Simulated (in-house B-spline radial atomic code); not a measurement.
The Pu⁹⁺ ion; electrons: [Ne] 3s1 3p6 3d10 4s2 4p6 4d10 4f14 5s2 5p6 5d10 5f3 6s2 6p3 (open shells shared over both j by 2j + 1). The calculation used an in-house B-spline radial code at this level: Dirac-Hartree-Fock, average of configuration, Fermi nucleus, basis-set limit.

```
Z = 94
electrons = 85.0
configuration = 1s2 2s2 2p6 3s1 3p6 3d10 4s2 4p6 4d10 4f14 5s2 5p6 5d10 5f3 6s2 6p3
hamiltonian = dirac
method = hf
spin_polarised = False
nucleus = fermi
rms_radius = 5.8948
mass_number = 244
atomic_mass = 244.064204401
speed_of_light = 137.035999084
```

Wanted: the large and small radial components of the 5f7/2 spinor.

The spinor has κ = −4: the large component has l = 3 and 1 radial node (r = 0.409 bohr), the small one has l = 4. The small component carries 0.050 % of the norm; ⟨r⟩ = 1.04 bohr and the eigenvalue is −135.9 eV.

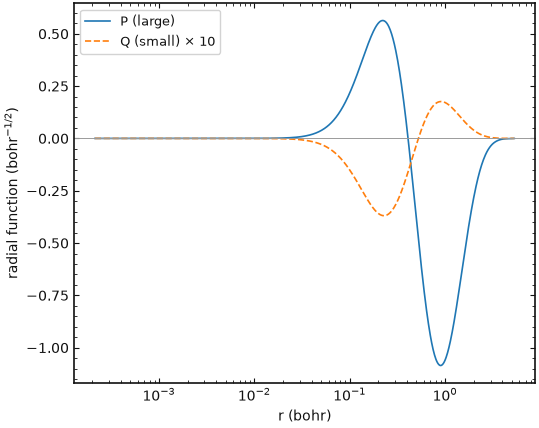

Timing: the calculation behind this took 1.9 s of wall time on one thread (processor not recorded).
